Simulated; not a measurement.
# 10 H2CO in a periodic box: molecular dynamics, part 2 of 3

Aim: see how the packed molecules move, order and perhaps react. The start is relaxed first. Runs: 280 steps of 0.5 fs under a Langevin thermostat at 500 K; 200 steps of 0.5 fs under a Langevin thermostat at 500 K. The molecules were packed at random to 0.908 g/cm³.

DFT PBE+D3(BJ), plane waves, PAW, scalar-relativistic, no spin polarisation.

### Step 4. Run 1

280 steps of 0.5 fs under a Langevin thermostat at 500 K, from the relaxed start.

input.yaml

```yaml
accuracy: low
crystal:
  lattice:
    - [8.188244, 0.0, 0.0]
    - [0.0, 8.188244, 0.0]
    - [0.0, 0.0, 8.188244]
  atoms:
    - { symbol: O, position: [0.04886961, 0.51013471, 0.62436188] }
    - { symbol: C, position: [0.15721186, 0.50197072, 0.52340848] }
    - { symbol: H, position: [0.27681235, 0.44323307, 0.54969727] }
    - { symbol: H, position: [0.14348716, 0.55387512, 0.39823674] }
    - { symbol: O, position: [0.37802555, 0.79132505, 0.21505376] }
    - { symbol: C, position: [0.4713981, 0.90492067, 0.19554099] }
    - { symbol: H, position: [0.60517492, 0.89128845, 0.21435244] }
    - { symbol: H, position: [0.42839419, 1.02844169, 0.1569295] }
    - { symbol: O, position: [0.55848927, 0.63403427, 0.60368415] }
    - { symbol: C, position: [0.6643173, 0.64078975, 0.7071601] }
    - { symbol: H, position: [0.66979978, 0.55307032, 0.81119326] }
    - { symbol: H, position: [0.76219831, 0.73528014, 0.70725593] }
    - { symbol: O, position: [0.09733749, 0.8660491, 0.93216484] }
    - { symbol: C, position: [0.18040633, 0.76458966, 0.863753] }
    - { symbol: H, position: [0.25127501, 0.79407452, 0.75144557] }
    - { symbol: H, position: [0.18963605, 0.63599854, 0.90851888] }
    - { symbol: O, position: [0.76632693, 0.67058134, 0.07742516] }
    - { symbol: C, position: [0.86618422, 0.60740982, 0.1666984] }
    - { symbol: H, position: [0.8467723, 0.48280737, 0.21776576] }
    - { symbol: H, position: [0.98186883, 0.67209539, 0.19881032] }
    - { symbol: O, position: [0.81350372, 0.12902303, 1.14231537] }
    - { symbol: C, position: [0.81766512, 0.10414381, 0.99625443] }
    - { symbol: H, position: [0.84612421, 0.20457131, 0.90807688] }
    - { symbol: H, position: [0.79318851, -0.01871188, 0.94457145] }
    - { symbol: O, position: [0.15712346, 0.05468106, 0.48641463] }
    - { symbol: C, position: [0.11606225, 0.08072909, 0.34621928] }
    - { symbol: H, position: [0.07679738, 0.20334254, 0.30259021] }
    - { symbol: H, position: [0.11612075, -0.01784424, 0.25261525] }
    - { symbol: O, position: [0.2205662, 0.25437378, 1.0022516] }
    - { symbol: C, position: [0.25852175, 0.26068933, 0.85894383] }
    - { symbol: H, position: [0.36191769, 0.33869722, 0.81593299] }
    - { symbol: H, position: [0.1925709, 0.18988512, 0.76364629] }
    - { symbol: O, position: [0.51390132, 0.34848105, 0.29843178] }
    - { symbol: C, position: [0.4470583, 0.44101298, 0.20344739] }
    - { symbol: H, position: [0.31596831, 0.47475273, 0.21434514] }
    - { symbol: H, position: [0.51419006, 0.49901424, 0.10021661] }
    - { symbol: O, position: [0.51362057, 0.03470125, 0.75476792] }
    - { symbol: C, position: [0.49760316, 0.03354538, 0.6068969] }
    - { symbol: H, position: [0.48831198, 0.14817108, 0.53450827] }
    - { symbol: H, position: [0.49201368, -0.08319631, 0.53737278] }
basis:
  ecutwfc: 420.0
kpoints:
  mp_grid: { grid: [1, 1, 1] }
hamiltonian:
  xc: pbe
  dispersion: d3bj
scf:
  occupations: { method: fermi_dirac, width: 0.02 }
  lower_state_search: "off"
md:
  timestep: 0.5
  n_steps: 280
  ensemble: nvt_langevin
  temperature: 500.0
  initial_velocities: maxwell_boltzmann
  seed: 729933
  friction: 0.02
```

Launch:

```console
dft run input.yaml --threads 1 --pin off --max-ram 3072MiB --backend cpu --events-out ev --progress --plain --runs-dir out
```

Output, shortened:

```text
Warning: md: disabling space-group detection — thermal motion breaks the input geometry's symmetry, so no spatial operation reduces the k-mesh or symmetrises the density; time reversal is kept, so that k and −k are solved as one point where they differ and the mesh holds both, and exact [...]
Warning: RAYON_NUM_THREADS=1 ignored (pool sized by the plan → 1); use --threads N
[...]
Pseudopotentials: kind: paw
Pseudopotential: O, paw, valence charge 6, recommended cutoff 420 eV (normal), O.paw
Pseudopotential: C, paw, valence charge 4, recommended cutoff 420 eV (normal), C.paw
[...]
md step     2: t =     1.00 fs  T =   445.6 K  F+E_penalty+E_count = -8491.55558346 eV  E_kin = 2.303979 eV  (8 SCF iters)
[...]
md step     4: t =     2.00 fs  T =   387.3 K  F+E_penalty+E_count = -8491.22225916 eV  E_kin = 2.002495 eV  (8 SCF iters)
[...]
md step     6: t =     3.00 fs  T =   353.6 K  F+E_penalty+E_count = -8490.94062429 eV  E_kin = 1.828033 eV  (7 SCF iters)
md step     7: t =     3.50 fs  T =   345.0 K  F+E_penalty+E_count = -8490.86069448 eV  E_kin = 1.783624 eV  (7 SCF iters)
md step     8: t =     4.00 fs  T =   320.5 K  F+E_penalty+E_count = -8490.82028975 eV  E_kin = 1.656936 eV  (6 SCF iters)
```

### Step 5. More of the same log: dynamics from the start

The log, continued, shortened:

```text
md step     9: t =     4.50 fs  T =   321.4 K  F+E_penalty+E_count = -8490.81333694 eV  E_kin = 1.661937 eV  (7 SCF iters)
[...]
md step    25: t =    12.50 fs  T =   405.6 K  F+E_penalty+E_count = -8491.14084607 eV  E_kin = 2.097010 eV  (7 SCF iters)
[...]
md step    41: t =    20.50 fs  T =   364.5 K  F+E_penalty+E_count = -8490.39822875 eV  E_kin = 1.884359 eV  (7 SCF iters)
[...]
  atom   3  H      0.44963295     0.67063990     0.43662388
  atom   4  H     -0.42897933    -0.08525114    -1.56166797
  atom   5  O      0.42863881     0.46803110    -0.42712959
  atom   6  C     -0.52710411    -0.92762019     0.99404024
  atom   7  H      0.10636197     0.23995813    -0.43071790
  atom   8  H      0.06514052     0.11305621    -0.31948746
[...]
--- Band table (eV) ---
[...]
--- MD trajectory: 280 steps, t = 0.0 → 140.0 fs ---
  final state: T = 445.0 K   F+E_penalty+E_count = -8490.23746009 eV   E_kin = 2.300686 eV
```

Run time: 13 min. Hardware: 1 thread of AMD EPYC 7R43 (Zen 3), shared host; peak memory 0.61 GiB.

### Step 6. The trajectory

One step in 15; energies are changes from step 0; msd is the mean square displacement from the start, the centre of mass held:

```tsv
time (fs)	T (K)	potential energy change (meV/atom)	msd H (Å²)	msd O (Å²)	msd C (Å²)
0.0	488	0.0	0.000	0.000	0.000
7.5	310	23.6	0.028	0.004	0.004
15.0	382	24.3	0.082	0.012	0.009
22.5	412	30.4	0.151	0.025	0.020
30.0	398	28.5	0.240	0.043	0.031
37.5	334	40.3	0.331	0.061	0.042
45.0	394	31.5	0.386	0.079	0.057
52.5	317	42.4	0.430	0.105	0.065
60.0	408	33.8	0.408	0.128	0.071
67.5	420	39.9	0.380	0.155	0.075
75.0	384	37.2	0.413	0.176	0.069
82.5	426	39.2	0.431	0.189	0.074
90.0	406	39.0	0.389	0.218	0.082
97.5	451	40.1	0.376	0.235	0.103
105.0	402	44.8	0.421	0.251	0.122
112.5	509	35.8	0.430	0.271	0.143
120.0	471	40.4	0.445	0.284	0.165
127.5	422	47.7	0.483	0.303	0.181
135.0	377	39.9	0.559	0.317	0.195
140.0	445	36.8	0.610	0.323	0.202
```

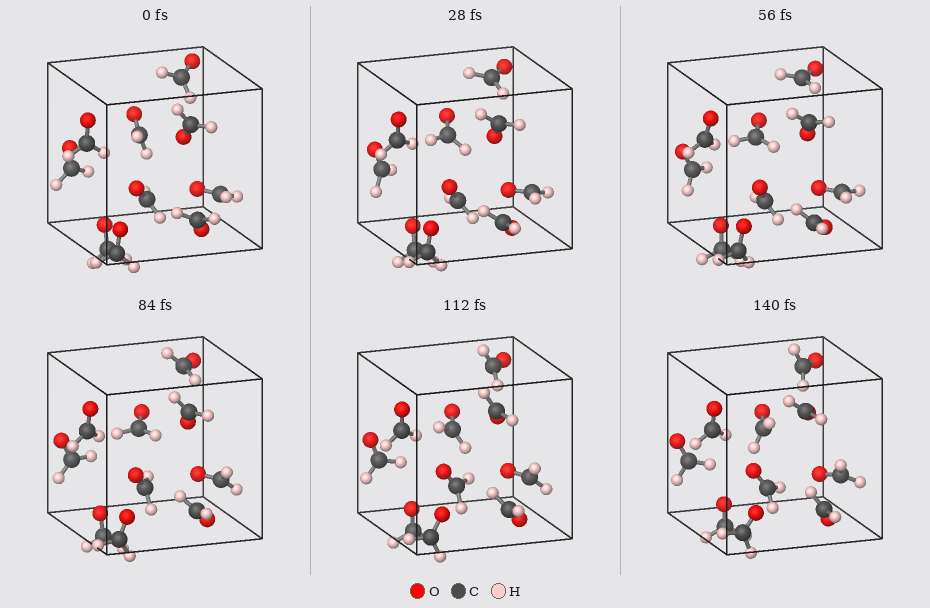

The system at six times, viewed slightly off an axis. Each atom of the cell is drawn once. Atoms are followed across the cell's faces. Sticks are the contacts of the first frame, kept unless stretched by 40 %.

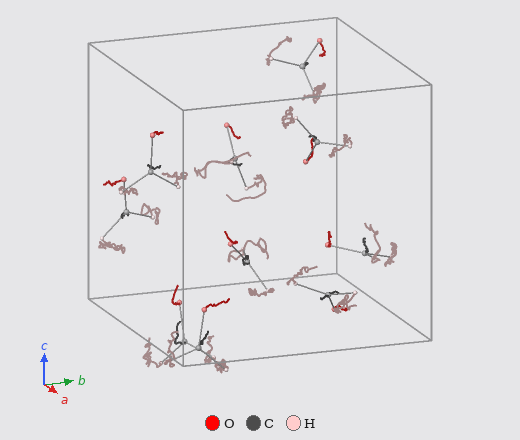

The track of every atom over the whole run, drawn from its starting place (pale balls).

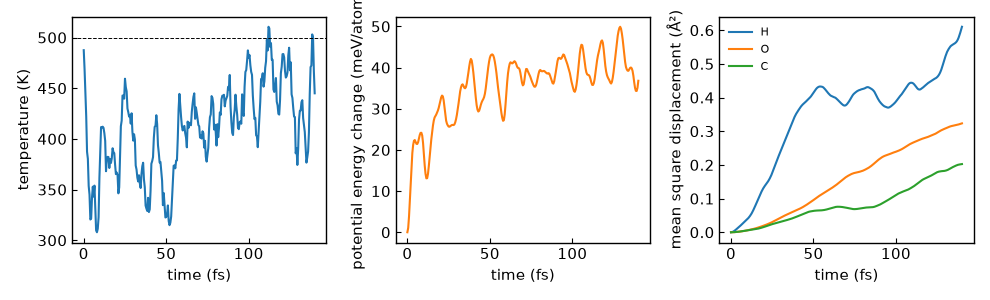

Time series of the run, each on its own scale. The dashed line is the set temperature.

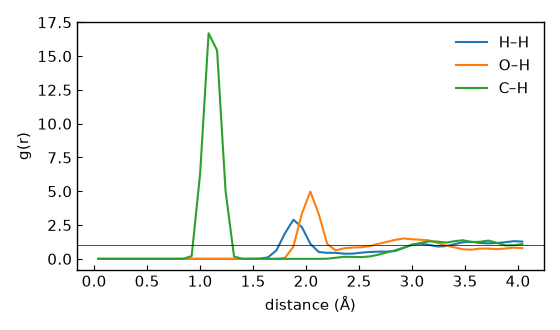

Pair distribution functions over the second half of the run, in bins of 0.08 Å, lightly smoothed, out to 4.1 Å.

First peaks of g(r) (not always the tallest), and, where a minimum follows, the mean number of second-named atoms round a first-named one up to the next minimum:

```tsv
pair	peak (Å)	height	minimum (Å)	neighbours
H–H	1.88	2.9	2.36	1.4
O–H	2.04	5.0	2.28	2.2
C–H	1.08	16.7	1.40	2.0
```

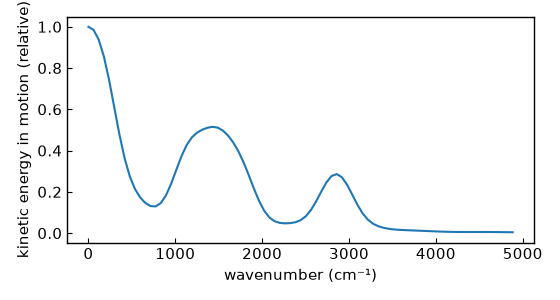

Power spectrum of the mass-weighted velocities; a run of 140 fs resolves no finer than about 480 cm⁻¹.

### Step 7. Snapshots as a file

Extended XYZ, with forces in eV/Å:

```xyz
40
Lattice="8.188 0.000 0.000 0.000 8.188 0.000 0.000 0.000 8.188" Properties=species:S:1:pos:R:3:forces:R:3 pbc="T T T" time_fs=70.0 T=412 dE=1.4273
O     0.459    4.499    4.708    0.582   -0.931   -0.185
C     1.403    3.902    4.208   -0.081    0.320   -0.500
H     1.460    2.806    3.920   -0.610    0.379    0.627
H     2.322    4.416    3.877    0.189    0.431    0.234
O     3.366    6.446    1.953   -0.862   -2.002    0.325
C     4.130    7.346    1.833    0.695    2.738   -0.824
H     5.212    7.390    2.153   -0.457   -0.385    0.032
H     3.745    8.308    1.337    0.525   -0.438    0.347
O     4.352    5.476    5.091    2.021    0.187    1.679
C     5.293    5.251    5.896   -2.151    0.412   -2.847
H     5.192    4.288    6.385    0.622   -0.415    0.964
H     6.200    5.905    5.961   -0.396   -0.241    0.259
O     0.516    7.295    7.069    2.051   -0.863    0.020
C     1.377    6.407    7.064   -3.611   -0.799    0.130
H     2.333    6.371    6.597    1.419    0.969   -0.495
H     1.066    5.356    7.387    0.223    0.631    0.247
O     6.465    5.638    0.695    0.314   -0.344    0.585
C     7.162    4.874    1.352    0.345    0.563   -1.783
H     6.686    4.086    1.950    0.207   -0.225    0.562
H     8.301    4.896    1.153   -0.898   -0.162    0.736
O     6.498    1.423    9.416   -0.282   -0.152    0.057
C     6.489    1.021    8.273    1.549    0.624   -1.039
H     6.410    1.781    7.398   -0.378   -0.832    0.674
H     6.852   -0.012    7.990   -0.759    0.344    0.166
O     1.005    0.135    3.794   -0.076    0.493   -1.217
C     0.816    0.721    2.730   -0.263   -0.178    1.439
H     0.449    1.753    2.673   -0.241    0.565    0.347
H     0.960    0.354    1.727    0.388   -1.101   -0.704
O     1.984    1.795    8.296   -0.551   -0.605    0.468
C     1.961    1.885    7.090    1.534    1.899    0.023
H     2.517    2.795    6.674   -0.480   -0.580   -0.335
H     1.492    1.209    6.379   -0.542   -0.538   -0.106
O     4.411    2.793    2.611   -1.772    2.289   -3.268
C     3.824    3.439    1.680    0.096   -1.719    3.155
H     2.721    3.679    1.733    0.525   -0.213    0.274
H     4.233    3.837    0.740    0.917   -0.196   -0.026
O     4.002    0.486    6.210    0.193   -0.053    1.200
C     3.655    0.370    5.062    0.493    0.099   -0.686
H     3.100    1.184    4.579   -0.278    0.075   -0.382
H     3.968   -0.517    4.479   -0.203   -0.049   -0.152
40
Lattice="8.188 0.000 0.000 0.000 8.188 0.000 0.000 0.000 8.188" Properties=species:S:1:pos:R:3:forces:R:3 pbc="T T T" time_fs=140.0 T=445 dE=1.4719
O     0.489    4.568    4.708   -0.790    0.611    0.125
C     1.513    4.247    4.165    0.648   -1.241    0.897
H     2.480    4.179    4.677    0.450    0.671    0.437
H     1.578    3.724    3.228   -0.429   -0.085   -1.562
O     3.106    6.599    2.000    0.429    0.468   -0.427
C     4.070    7.340    2.134   -0.527   -0.928    0.994
H     4.863    7.040    2.870    0.106    0.240   -0.431
H     4.136    8.341    1.679    0.065    0.113   -0.320
O     4.165    5.583    5.534   -1.544    0.249   -0.399
C     5.180    5.073    5.914   -0.169   -0.083    0.444
H     5.227    4.176    6.530   -0.187   -0.795    0.379
H     6.093    5.544    5.693    2.075    0.666   -0.394
O     0.546    7.360    7.067   -0.959    0.849   -0.387
C     1.280    6.413    7.054    0.939   -0.006    1.632
H     1.974    6.159    6.273    0.284   -0.228   -1.202
H     1.471    5.878    8.017   -0.194   -0.507   -0.051
O     6.414    5.803    0.673   -0.040   -0.027   -0.240
C     7.215    5.271    1.406    1.772    0.745   -0.289
H     6.923    4.684    2.261   -0.365   -0.700    0.820
H     8.381    5.409    1.308   -1.434   -0.130   -0.111
O     6.578    1.916    9.581    0.055    1.989    2.787
C     6.637    1.202    8.655    0.342   -1.795   -3.564
H     6.588    1.644    7.569    0.014   -0.793    0.970
H     6.782    0.081    8.764   -0.162    0.479   -0.348
O     1.007   -0.108    3.803    0.306    0.804   -0.977
C     1.026    0.484    2.732   -1.486   -1.967   -0.564
H     1.251    1.518    2.516    0.501    0.964    0.706
H     0.690    0.001    1.724    0.407    0.027    1.186
O     1.962    1.990    8.806    0.386    0.310    0.234
C     1.820    2.100    7.608    0.086    0.831   -0.367
H     2.044    3.111    7.092   -0.207   -1.041    0.216
H     1.432    1.236    7.044   -0.051    0.146   -0.510
O     4.168    2.709    2.835   -0.181    0.619   -0.656
C     4.139    3.453    1.869   -0.105    0.160    0.429
H     3.538    4.328    1.659   -1.535    0.606    1.101
H     4.795    3.477    1.026    1.584   -1.232   -0.948
O     3.881    0.750    6.130    0.550    0.083    0.918
C     3.570    0.762    4.970   -1.435    0.727   -0.328
H     3.064    1.648    4.493    0.408   -0.247    0.169
H     3.603   -0.136    4.353    0.393   -0.549   -0.368
```

Reading of run 1. Against a set 500 K the second half averages 437 K with a spread of 32 K (in equilibrium 40 atoms would scatter by about 65 K, over a far longer run); 40 meV/atom has gone into potential energy, and a thermostat that acts over some 50 fs has not made it up in 140 fs. Over the second half H atoms stand 0.7 Å (root mean square) from where they began, and the farthest move is 1.5 Å.

(Continued in part 3 of 3.)
